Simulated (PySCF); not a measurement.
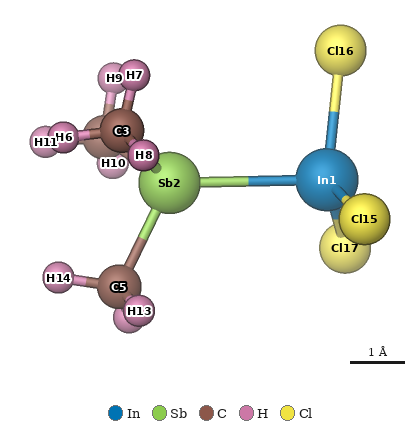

Fig. 1: The starting structure (ball-and-stick view, seen at a tilt; atoms are numbered from 1 in the order of the input). Sticks mark near contacts. Bond lengths as drawn: Cl–In 2.24 to 2.45 Å, C–H 1.00 to 1.19 Å, C–Sb 2.05 to 2.15 Å and In–Sb 2.94 Å.

## C$_{3}$H$_{9}$Cl$_{3}$InSb: geometry relaxation (part 1 of 2)

The run: geometry relaxation of C$_{3}$H$_{9}$Cl$_{3}$InSb (In(SbMe3)Cl3). Method and program: PBE0-D3(BJ)/def2-SVP geometry optimisation, gas phase (PySCF 2.14.0).

The run did not end well. It belongs to a series of runs on one base structure; here: donor: NH3 to SbMe3.

**Input file**
```
{"job": {"xc": "PBE0", "basis": "def2-SVP", "d3": "d3bj", "grid": 1, "maxiter": 40, "shake": 0.03, "kind": "geom"}, "charge": 0, "multiplicity": 1}
In     0.079830    -0.053050    -2.990220
Sb    -0.009260    -0.026380    -0.052880
C      1.082430     1.483630     0.973020
C     -1.778610     0.244280     0.953230
C      0.710970    -1.776680     0.969420
H      1.020860     1.367530     2.062730
H      0.808370     2.467050     0.713830
H      2.235400     1.419500     0.706270
H     -2.322540     1.201520     0.724800
H     -2.553670    -0.576740     0.706750
H     -1.748200     0.214330     2.064320
H      0.148550    -2.613870     0.716580
H      1.675200    -1.895840     0.713620
H      0.574900    -1.596960     2.092290
Cl     2.277550    -0.014590    -3.433610
Cl    -1.106130     2.049580    -3.380780
Cl    -1.124190    -1.893890    -3.479150
```

The first line tells a small driver script what to run in PySCF; the rest is the geometry in Å.

Hardware: 1 CPU thread, shared host.

Launched with:
```bash
OMP_NUM_THREADS=1 python <driver script> task.json out
```

**The program's output**
```
step   0  E = -1929.75947122  max force = 0.079110
step   1  E = -1929.79124514  max force = 0.011237
step   2  E = -1929.79296147  max force = 0.005756
step   3  E = -1929.79326523  max force = 0.001635
step   4  E = -1929.79333889  max force = 0.001858
step   5  E = -1929.79335190  max force = 0.001779
step   6  E = -1929.79335586  max force = 0.000776
step   7  E = -1929.79338435  max force = 0.000705
step   8  E = -1929.79341128  max force = 0.000712
step   9  E = -1929.79343471  max force = 0.000802
step  10  E = -1929.79345334  max force = 0.001028
step  11  E = -1929.79346827  max force = 0.001200
step  12  E = -1929.79348021  max force = 0.001339
step  13  E = -1929.79348937  max force = 0.001448
step  14  E = -1929.79349482  max force = 0.001495
step  15  E = -1929.79349847  max force = 0.001516
step  16  E = -1929.79350203  max force = 0.001543
step  17  E = -1929.79350546  max force = 0.001571
step  18  E = -1929.79350878  max force = 0.001599
step  19  E = -1929.79351205  max force = 0.001627
step  20  E = -1929.79351528  max force = 0.001653
step  21  E = -1929.79351852  max force = 0.001678
step  22  E = -1929.79352177  max force = 0.001701
step  23  E = -1929.79352508  max force = 0.001722
step  24  E = -1929.79352878  max force = 0.001741
step  25  E = -1929.79353228  max force = 0.001754
step  26  E = -1929.79353594  max force = 0.001764
step  27  E = -1929.79353977  max force = 0.001770
step  28  E = -1929.79354380  max force = 0.001770
step  29  E = -1929.79354805  max force = 0.001766
step  30  E = -1929.79355254  max force = 0.001755
step  31  E = -1929.79355728  max force = 0.001739
step  32  E = -1929.79356228  max force = 0.001717
step  33  E = -1929.79356753  max force = 0.001687
step  34  E = -1929.79357301  max force = 0.001652
step  35  E = -1929.79357872  max force = 0.001609
step  36  E = -1929.79358460  max force = 0.001559
step  37  E = -1929.79359063  max force = 0.001503
step  38  E = -1929.79359676  max force = 0.001441
step  39  E = -1929.79360291  max force = 0.001373
step  40  E = -1929.79361219  max force = 0.001263
optimisation not converged
```

**Trajectory as extended XYZ (Å, eV, eV/Å), 28 of the 41 frames kept, from step=0 to step=40**
```
17
Properties=species:S:1:pos:R:3:forces:R:3 step=0 energy=-52511.42990
In    0.0798   -0.0530   -2.9902   -1.4323   2.1147   0.6764
Sb   -0.0093   -0.0264   -0.0529    0.9053  -0.0850  -0.2748
C     1.0824    1.4836    0.9730    3.4147  -1.3926  -0.0132
C    -1.7786    0.2443    0.9532   -3.6577  -0.4240   0.7370
C     0.7110   -1.7767    0.9694   -3.0345   2.7541   2.8829
H     1.0209    1.3675    2.0627   -0.2037  -0.1581   0.0386
H     0.8084    2.4670    0.7138   -0.7934   1.5578  -0.5871
H     2.2354    1.4195    0.7063   -2.1721  -0.0439   0.4064
H    -2.3225    1.2015    0.7248    0.6382  -0.5373  -0.1871
H    -2.5537   -0.5767    0.7067    1.1541   1.0050   0.0430
H    -1.7482    0.2143    2.0643    0.6210  -0.0244  -0.3386
H     0.1485   -2.6139    0.7166   -1.2912  -1.8495  -0.7651
H     1.6752   -1.8958    0.7136    4.0680  -0.5979  -0.8716
H     0.5749   -1.5970    2.0923    0.3660  -0.1612  -1.3629
Cl    2.2776   -0.0146   -3.4336    1.8820   0.0205  -0.3384
Cl   -1.1061    2.0496   -3.3808    0.3994  -0.7830   0.2172
Cl   -1.1242   -1.8939   -3.4792   -0.8639  -1.3952  -0.2627
17
Properties=species:S:1:pos:R:3:forces:R:3 step=1 energy=-52512.29451
In    0.0726   -0.0516   -2.9122   -0.0414   0.0519   0.0196
Sb   -0.0004   -0.0091   -0.0483   -0.2317   0.0418   0.3351
C     1.1328    1.4961    0.9440    0.3250   0.2268   0.0719
C    -1.8818    0.2605    0.9498   -0.5779  -0.0678   0.1020
C     0.7268   -1.7517    0.9537   -0.2028   0.0783  -0.0233
H     1.0516    1.3751    2.0341   -0.1543   0.0130  -0.0346
H     0.8108    2.5047    0.6449   -0.1562  -0.1029   0.0205
H     2.1934    1.4065    0.6771    0.0551  -0.1065  -0.1210
H    -2.3670    1.2099    0.6776    0.2498   0.0664  -0.1565
H    -2.5993   -0.5295    0.6792    0.1817  -0.0982  -0.1653
H    -1.7926    0.2374    2.0477    0.3313   0.0024  -0.0773
H     0.1209   -2.6203    0.6598    0.1015  -0.0020  -0.0878
H     1.7805   -1.9016    0.6889    0.0108  -0.0899   0.0015
H     0.6157   -1.5888    2.0313    0.0877  -0.0111   0.1292
Cl    2.3839    0.0208   -3.3744   -0.0034  -0.0398   0.0153
Cl   -1.1191    1.9547   -3.2447   -0.0370   0.0498  -0.0667
Cl   -1.1572   -2.0137   -3.3481    0.0618  -0.0120   0.0375
17
Properties=species:S:1:pos:R:3:forces:R:3 step=3 energy=-52512.34948
In    0.0843   -0.0376   -2.8582    0.0043   0.0452   0.0049
Sb   -0.0017    0.0008   -0.0114    0.0693  -0.0329   0.0841
C     1.1382    1.5269    0.9558   -0.0373   0.0014  -0.0257
C    -1.9142    0.2524    0.9031    0.0225   0.0253  -0.0459
C     0.7097   -1.7549    0.9751    0.0382  -0.0417  -0.0123
H     1.0307    1.4279    2.0444    0.0209   0.0130   0.0048
H     0.7689    2.5090    0.6296    0.0107  -0.0097  -0.0015
H     2.1929    1.4225    0.6661   -0.0184   0.0065   0.0016
H    -2.3362    1.2133    0.5794   -0.0193  -0.0075  -0.0018
H    -2.5799   -0.5609    0.5845    0.0015  -0.0038   0.0014
H    -1.7906    0.2395    1.9943   -0.0441  -0.0001   0.0078
H     0.1171   -2.6169    0.6371    0.0091   0.0200   0.0041
H     1.7640   -1.9198    0.7082   -0.0548   0.0168   0.0056
H     0.6134   -1.6337    2.0632   -0.0027  -0.0155  -0.0178
Cl    2.4039    0.0206   -3.2931   -0.0031  -0.0183  -0.0023
Cl   -1.1258    1.9467   -3.2668   -0.0034   0.0082  -0.0003
Cl   -1.1032   -2.0364   -3.2511    0.0065  -0.0069  -0.0068
17
Properties=species:S:1:pos:R:3:forces:R:3 step=4 energy=-52512.35148
In    0.0982   -0.0243   -2.8423   -0.0039   0.0402   0.0081
Sb    0.0050   -0.0012    0.0029    0.0207  -0.0242   0.0568
C     1.1361    1.5339    0.9650   -0.0562  -0.0301  -0.0157
C    -1.9260    0.2475    0.8841    0.0956   0.0082  -0.0618
C     0.7090   -1.7647    0.9804    0.0259  -0.0146  -0.0003
H     1.0311    1.4456    2.0546    0.0270   0.0057   0.0081
H     0.7593    2.5091    0.6296    0.0094   0.0182  -0.0094
H     2.1892    1.4311    0.6708    0.0024   0.0151   0.0112
H    -2.3424    1.2058    0.5462   -0.0295  -0.0079   0.0033
H    -2.5765   -0.5714    0.5497   -0.0190   0.0022   0.0103
H    -1.8251    0.2367    1.9775   -0.0528   0.0029   0.0099
H     0.1204   -2.6221    0.6273   -0.0220  -0.0016  -0.0003
H     1.7625   -1.9271    0.7151    0.0021   0.0166  -0.0042
H     0.6100   -1.6592    2.0695   -0.0135  -0.0059  -0.0123
Cl    2.4180    0.0168   -3.2748    0.0118  -0.0119  -0.0084
Cl   -1.1066    1.9642   -3.2527    0.0027  -0.0049   0.0076
Cl   -1.0907   -2.0214   -3.2427   -0.0006  -0.0083  -0.0030
17
Properties=species:S:1:pos:R:3:forces:R:3 step=6 energy=-52512.35195
In    0.1517    0.0057   -2.8003    0.0247  -0.0064   0.0039
Sb    0.0291   -0.0082    0.0383   -0.0191   0.0165  -0.0273
C     1.1193    1.5510    1.0051   -0.0118  -0.0177   0.0127
C    -1.9492    0.2313    0.8060    0.0338  -0.0203  -0.0154
C     0.7085   -1.7881    1.0000   -0.0130   0.0161   0.0122
H     1.0152    1.4852    2.0963   -0.0026  -0.0076   0.0039
H     0.7296    2.5133    0.6469   -0.0053   0.0152   0.0001
H     2.1760    1.4652    0.7181    0.0055   0.0070   0.0118
H    -2.3563    1.1777    0.4252   -0.0058  -0.0001  -0.0051
H    -2.5654   -0.5989    0.4349   -0.0120   0.0061   0.0040
H    -1.9386    0.2338    1.9041   -0.0034   0.0070   0.0001
H     0.1289   -2.6328    0.6044   -0.0186  -0.0115  -0.0017
H     1.7670   -1.9387    0.7531    0.0399  -0.0020   0.0014
H     0.5818   -1.7171    2.0884   -0.0124   0.0071   0.0031
Cl    2.4689   -0.0019   -3.2512    0.0026   0.0012  -0.0153
Cl   -1.0416    2.0046   -3.1977    0.0017  -0.0061   0.0065
Cl   -1.0533   -1.9827   -3.2111   -0.0042  -0.0044   0.0053
17
Properties=species:S:1:pos:R:3:forces:R:3 step=7 energy=-52512.35272
In    0.1617    0.0027   -2.8013    0.0306  -0.0112   0.0024
Sb    0.0328   -0.0078    0.0377    0.0056   0.0094  -0.0363
C     1.1143    1.5511    1.0141   -0.0083   0.0072   0.0188
C    -1.9487    0.2312    0.7924   -0.0135  -0.0095   0.0037
C     0.7088   -1.7865    1.0048   -0.0094   0.0059   0.0002
H     1.0037    1.4820    2.1046   -0.0094  -0.0055   0.0003
H     0.7262    2.5147    0.6561   -0.0048  -0.0015   0.0072
H     2.1737    1.4694    0.7359    0.0046  -0.0005   0.0051
H    -2.3553    1.1766    0.4081    0.0038  -0.0007  -0.0077
H    -2.5655   -0.5983    0.4205   -0.0007  -0.0006  -0.0030
H    -1.9479    0.2365    1.8908    0.0092   0.0057  -0.0036
H     0.1302   -2.6316    0.6070    0.0003   0.0005   0.0043
H     1.7699   -1.9366    0.7649    0.0047  -0.0014   0.0089
H     0.5739   -1.7130    2.0920   -0.0073   0.0036   0.0065
Cl    2.4759   -0.0055   -3.2685   -0.0088   0.0013  -0.0138
Cl   -1.0353    2.0003   -3.1940    0.0024  -0.0028   0.0031
Cl   -1.0469   -1.9857   -3.2049    0.0010   0.0002   0.0038
17
Properties=species:S:1:pos:R:3:forces:R:3 step=9 energy=-52512.35409
In    0.1754   -0.0027   -2.8059    0.0303  -0.0119  -0.0035
Sb    0.0378   -0.0070    0.0344    0.0412   0.0048  -0.0342
C     1.1075    1.5496    1.0284   -0.0088   0.0194   0.0151
C    -1.9477    0.2324    0.7755   -0.0339  -0.0027   0.0091
C     0.7084   -1.7818    1.0126    0.0003  -0.0099  -0.0034
H     0.9836    1.4723    2.1171   -0.0090  -0.0014  -0.0016
H     0.7221    2.5154    0.6727   -0.0037  -0.0108   0.0121
H     2.1707    1.4723    0.7636   -0.0024  -0.0050   0.0064
H    -2.3514    1.1776    0.3875    0.0050  -0.0008  -0.0056
H    -2.5649   -0.5964    0.4026    0.0056  -0.0053  -0.0047
H    -1.9522    0.2400    1.8740    0.0093   0.0054  -0.0052
H     0.1331   -2.6294    0.6142    0.0114   0.0096   0.0110
H     1.7728   -1.9327    0.7834   -0.0298   0.0045   0.0163
H     0.5631   -1.7023    2.0983   -0.0038  -0.0012   0.0019
Cl    2.4798   -0.0095   -3.3146   -0.0181   0.0009  -0.0131
Cl   -1.0282    1.9930   -3.1887    0.0015   0.0029  -0.0012
Cl   -1.0386   -1.9913   -3.1952    0.0048   0.0015   0.0005
17
Properties=species:S:1:pos:R:3:forces:R:3 step=10 energy=-52512.35460
In    0.1812   -0.0046   -2.8077    0.0263  -0.0100  -0.0073
Sb    0.0399   -0.0066    0.0332    0.0529   0.0055  -0.0304
C     1.1048    1.5489    1.0347   -0.0069   0.0118   0.0113
C    -1.9476    0.2328    0.7690   -0.0261  -0.0040   0.0030
C     0.7080   -1.7797    1.0164   -0.0023  -0.0098   0.0057
H     0.9751    1.4681    2.1225   -0.0066   0.0002  -0.0003
H     0.7206    2.5153    0.6799   -0.0051  -0.0050   0.0108
H     2.1695    1.4727    0.7750   -0.0069  -0.0044   0.0101
H    -2.3495    1.1780    0.3792    0.0019  -0.0001  -0.0031
H    -2.5640   -0.5960    0.3951    0.0049  -0.0049  -0.0023
H    -1.9528    0.2411    1.8674    0.0044   0.0056  -0.0038
H     0.1347   -2.6284    0.6179    0.0075   0.0054   0.0094
H     1.7732   -1.9312    0.7918   -0.0265   0.0064   0.0158
H     0.5586   -1.6978    2.1015   -0.0030  -0.0020  -0.0026
Cl    2.4796   -0.0109   -3.3389   -0.0191   0.0008  -0.0137
Cl   -1.0249    1.9906   -3.1860    0.0006   0.0050  -0.0020
Cl   -1.0349   -1.9931   -3.1908    0.0041  -0.0005  -0.0007
17
Properties=species:S:1:pos:R:3:forces:R:3 step=12 energy=-52512.35533
In    0.1919   -0.0075   -2.8115    0.0116  -0.0042  -0.0138
Sb    0.0448   -0.0060    0.0313    0.0688   0.0059  -0.0208
C     1.1002    1.5476    1.0472   -0.0060  -0.0068   0.0065
C    -1.9472    0.2333    0.7561   -0.0056  -0.0071  -0.0116
C     0.7072   -1.7757    1.0248   -0.0224   0.0003   0.0248
H     0.9595    1.4604    2.1331   -0.0026   0.0016   0.0028
H     0.7181    2.5149    0.6943   -0.0086   0.0106   0.0054
H     2.1674    1.4733    0.7973   -0.0088  -0.0025   0.0153
H    -2.3460    1.1784    0.3631   -0.0038   0.0007   0.0003
H    -2.5611   -0.5963    0.3799    0.0023  -0.0031   0.0028
H    -1.9545    0.2427    1.8544   -0.0038   0.0053  -0.0002
H     0.1378   -2.6265    0.6267   -0.0049  -0.0085   0.0018
H     1.7733   -1.9282    0.8097    0.0034   0.0063   0.0098
H     0.5497   -1.6892    2.1086   -0.0027  -0.0009  -0.0072
Cl    2.4768   -0.0129   -3.3896   -0.0192   0.0009  -0.0140
Cl   -1.0187    1.9870   -3.1814    0.0003   0.0063  -0.0011
Cl   -1.0277   -1.9961   -3.1837    0.0019  -0.0048  -0.0010
17
Properties=species:S:1:pos:R:3:forces:R:3 step=13 energy=-52512.35558
In    0.1962   -0.0086   -2.8136    0.0022  -0.0016  -0.0160
Sb    0.0477   -0.0057    0.0305    0.0745   0.0052  -0.0154
C     1.0985    1.5468    1.0534   -0.0095  -0.0103   0.0052
C    -1.9467    0.2333    0.7495    0.0023  -0.0073  -0.0166
C     0.7070   -1.7737    1.0294   -0.0331   0.0034   0.0276
H     0.9527    1.4567    2.1384   -0.0015   0.0014   0.0033
H     0.7174    2.5147    0.7014   -0.0085   0.0142   0.0037
H     2.1669    1.4734    0.8083   -0.0060  -0.0019   0.0157
H    -2.3443    1.1782    0.3549   -0.0052   0.0005   0.0007
H    -2.5591   -0.5968    0.3720    0.0011  -0.0026   0.0043
H    -1.9558    0.2433    1.8478   -0.0055   0.0046   0.0008
H     0.1395   -2.6258    0.6318   -0.0082  -0.0124  -0.0009
H     1.7736   -1.9267    0.8190    0.0176   0.0054   0.0071
H     0.5456   -1.6848    2.1126   -0.0030   0.0005  -0.0061
Cl    2.4738   -0.0135   -3.4152   -0.0190   0.0010  -0.0129
Cl   -1.0165    1.9858   -3.1792    0.0006   0.0058  -0.0001
Cl   -1.0250   -1.9972   -3.1809    0.0013  -0.0059  -0.0004
17
Properties=species:S:1:pos:R:3:forces:R:3 step=15 energy=-52512.35583
In    0.1979   -0.0091   -2.8154   -0.0053  -0.0007  -0.0169
Sb    0.0502   -0.0057    0.0300    0.0779   0.0037  -0.0118
C     1.0980    1.5459    1.0578   -0.0178  -0.0019   0.0049
C    -1.9459    0.2331    0.7445    0.0032  -0.0052  -0.0160
C     0.7073   -1.7724    1.0333   -0.0329  -0.0028   0.0177
H     0.9489    1.4540    2.1422   -0.0019   0.0007   0.0020
H     0.7177    2.5147    0.7066   -0.0053   0.0078   0.0052
H     2.1671    1.4734    0.8163   -0.0004  -0.0025   0.0137
H    -2.3430    1.1777    0.3489   -0.0041  -0.0006  -0.0002
H    -2.5571   -0.5974    0.3660    0.0007  -0.0031   0.0039
H    -1.9574    0.2435    1.8428   -0.0041   0.0038   0.0001
H     0.1408   -2.6256    0.6361   -0.0039  -0.0067   0.0010
H     1.7746   -1.9256    0.8260    0.0135   0.0055   0.0080
H     0.5432   -1.6814    2.1157   -0.0035   0.0017  -0.0017
Cl    2.4700   -0.0136   -3.4340   -0.0187   0.0010  -0.0115
Cl   -1.0161    1.9855   -3.1773    0.0012   0.0044   0.0007
Cl   -1.0244   -1.9978   -3.1792    0.0014  -0.0051   0.0006
17
Properties=species:S:1:pos:R:3:forces:R:3 step=16 energy=-52512.35592
In    0.1980   -0.0091   -2.8160   -0.0076  -0.0007  -0.0168
Sb    0.0511   -0.0057    0.0299    0.0793   0.0031  -0.0110
C     1.0980    1.5456    1.0591   -0.0196   0.0013   0.0050
C    -1.9456    0.2330    0.7429    0.0024  -0.0044  -0.0151
C     0.7075   -1.7720    1.0346   -0.0310  -0.0053   0.0143
H     0.9479    1.4530    2.1434   -0.0021   0.0004   0.0014
H     0.7180    2.5147    0.7083   -0.0043   0.0055   0.0058
H     2.1673    1.4733    0.8188    0.0005  -0.0027   0.0130
H    -2.3426    1.1775    0.3469   -0.0036  -0.0009  -0.0006
H    -2.5564   -0.5977    0.3640    0.0008  -0.0032   0.0036
H    -1.9579    0.2435    1.8411   -0.0033   0.0035  -0.0001
H     0.1413   -2.6255    0.6375   -0.0020  -0.0045   0.0019
H     1.7751   -1.9252    0.8282    0.0098   0.0058   0.0088
H     0.5425   -1.6802    2.1168   -0.0035   0.0019  -0.0008
Cl    2.4683   -0.0135   -3.4401   -0.0185   0.0010  -0.0111
Cl   -1.0164    1.9855   -3.1766    0.0013   0.0040   0.0008
Cl   -1.0246   -1.9979   -3.1786    0.0015  -0.0046   0.0008
17
Properties=species:S:1:pos:R:3:forces:R:3 step=18 energy=-52512.35611
In    0.1980   -0.0092   -2.8172   -0.0117  -0.0007  -0.0163
Sb    0.0530   -0.0057    0.0296    0.0822   0.0021  -0.0100
C     1.0981    1.5450    1.0618   -0.0215   0.0053   0.0052
C    -1.9447    0.2327    0.7395    0.0008  -0.0034  -0.0136
C     0.7079   -1.7711    1.0371   -0.0290  -0.0079   0.0101
H     0.9461    1.4511    2.1457   -0.0025  -0.0001   0.0007
H     0.7186    2.5146    0.7116   -0.0030   0.0030   0.0060
H     2.1679    1.4732    0.8236    0.0014  -0.0032   0.0120
H    -2.3416    1.1771    0.3428   -0.0027  -0.0014  -0.0014
H    -2.5547   -0.5982    0.3600    0.0011  -0.0033   0.0032
H    -1.9589    0.2436    1.8377   -0.0021   0.0031  -0.0003
H     0.1423   -2.6253    0.6405    0.0000  -0.0022   0.0027
H     1.7760   -1.9245    0.8327    0.0057   0.0060   0.0097
H     0.5413   -1.6778    2.1189   -0.0034   0.0022   0.0000
Cl    2.4647   -0.0134   -3.4521   -0.0180   0.0010  -0.0099
Cl   -1.0172    1.9855   -3.1749    0.0013   0.0033   0.0008
Cl   -1.0252   -1.9982   -3.1772    0.0015  -0.0038   0.0011
17
Properties=species:S:1:pos:R:3:forces:R:3 step=19 energy=-52512.35620
In    0.1978   -0.0093   -2.8178   -0.0137  -0.0006  -0.0160
Sb    0.0540   -0.0057    0.0295    0.0836   0.0017  -0.0097
C     1.0982    1.5447    1.0632   -0.0219   0.0066   0.0053
C    -1.9443    0.2326    0.7378    0.0001  -0.0031  -0.0129
C     0.7082   -1.7706    1.0384   -0.0286  -0.0085   0.0087
H     0.9452    1.4501    2.1469   -0.0026  -0.0002   0.0005
H     0.7189    2.5145    0.7133   -0.0027   0.0024   0.0059
H     2.1682    1.4731    0.8261    0.0016  -0.0034   0.0116
H    -2.3410    1.1768    0.3407   -0.0024  -0.0016  -0.0017
H    -2.5539   -0.5985    0.3580    0.0012  -0.0032   0.0031
H    -1.9594    0.2436    1.8360   -0.0016   0.0030  -0.0003
H     0.1429   -2.6252    0.6420    0.0006  -0.0017   0.0029
H     1.7765   -1.9241    0.8349    0.0047   0.0060   0.0099
H     0.5408   -1.6765    2.1200   -0.0033   0.0022   0.0001
Cl    2.4628   -0.0133   -3.4580   -0.0177   0.0010  -0.0093
Cl   -1.0177    1.9856   -3.1741    0.0013   0.0031   0.0008
Cl   -1.0257   -1.9984   -3.1764    0.0014  -0.0035   0.0011
```

The PBE0-D3(BJ)/def2-SVP geometry optimisation behind this (17 atoms in its input) lasted 17 min of wall time on one thread of AMD EPYC 7R43, with a peak memory of 1.1 GiB. The machine was shared, so the time is rough.
